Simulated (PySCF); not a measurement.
C5H7OP

```xyz
14

C    -2.0642   -0.2464    0.0422
C    -0.5818   -0.1943    0.0069
C     0.2957   -1.2057    0.0623
C     1.6982   -0.8225   -0.0020
C     1.9377    0.4895   -0.1143
P     0.3544    1.3659   -0.1216
O     0.0336    2.3011   -1.2006
H    -2.4680    0.4475   -0.6950
H    -2.4290   -1.2508   -0.1640
H    -2.4328    0.0627    1.0215
H     0.0164   -2.2459    0.1323
H     2.4681   -1.5786    0.0286
H     2.9062    0.9532   -0.1745
H     0.2647    1.9238    1.1561
```

Geometry: GFN2-xTB.

All numbers below come from CAM-B3LYP/def2-SVPD, SCF density, gas phase (PySCF 2.14.0).

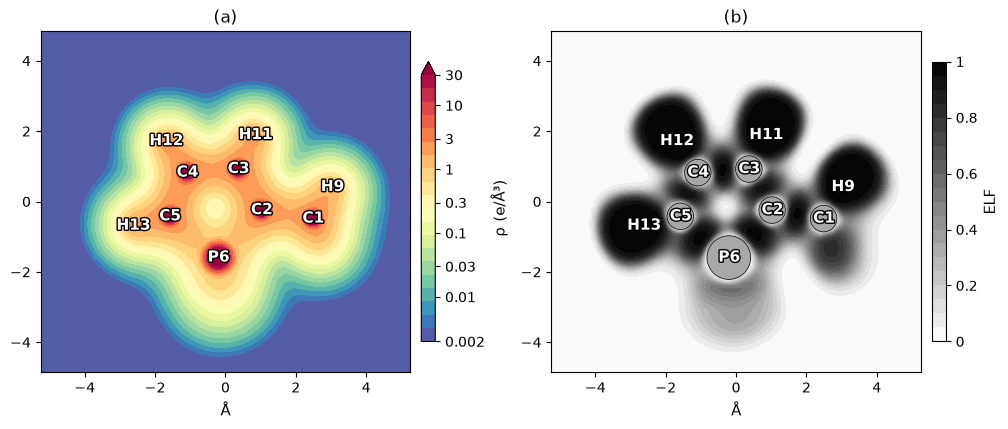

Figure 1. (a) electron density; (b) electron localisation function on the plane of atoms C2, C3 and H11. Grey discs cover the atomic cores in the ELF map.

Read the bonding off the picture.

The section cuts through C, P and H sites. C–C (1.34 Å): the density is about 2.3 e/Å³ at the midpoint; the ELF peaks at about 0.95 between the atoms; a multiple bond. C–P (1.81 Å): ρ at the midpoint is about 1.2 e/Å³; the ELF peaks at about 0.95 between the atoms (a covalent bond). C–H (1.08 Å): the density is about 2 e/Å³ at the midpoint; the ELF climbs to about 1 towards the hydrogen, as it does in any bond to H: a covalent bond by its length. C–C (1.46 Å): the density is about 1.9 e/Å³ at the midpoint; the ELF peaks at about 0.95 between the atoms (localised, covalent bonding).

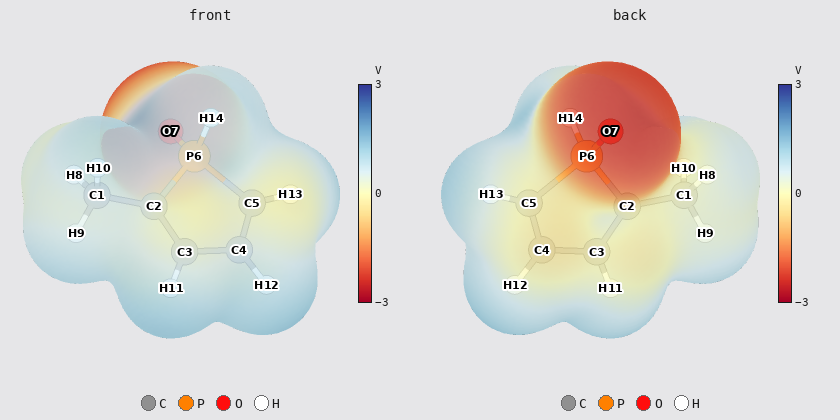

Figure 2. The molecular electrostatic potential painted on the density surface at 0.002 e/bohr³, seen from the front and from behind; red is negative and blue positive.

Which sites attract a positive test charge, and which a negative one?

A positive charge is drawn to the negative regions and a negative charge to the positive ones. The most negative region (about −2.3 V) lies over O7, the most positive (about +1.3 V) over P6, H11 and H12. O7 is a likely acceptor of a hydrogen bond.

What dipole moment does the calculation give?

Its dipole moment is 4.58 D.

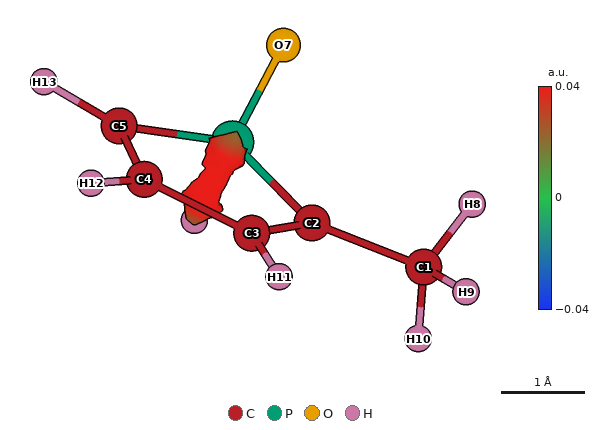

Figure 3. Non-covalent interaction (NCI) plot: the surface where the reduced density gradient is 0.6, for densities under 0.05 a.u., coloured by sign(λ₂)ρ; seen at an oblique angle.

Which non-covalent interactions does the plot reveal?

Inside the ring or cage of C2, C3, C4, C5 and P6: steric crowding (red).

The TDDFT CAM-B3LYP/def2-SVPD run behind this (14 atoms in its input) took 44 s on one thread of Arm Neoverse V1, with a peak memory of 0.91 GiB. The host was shared with other jobs.
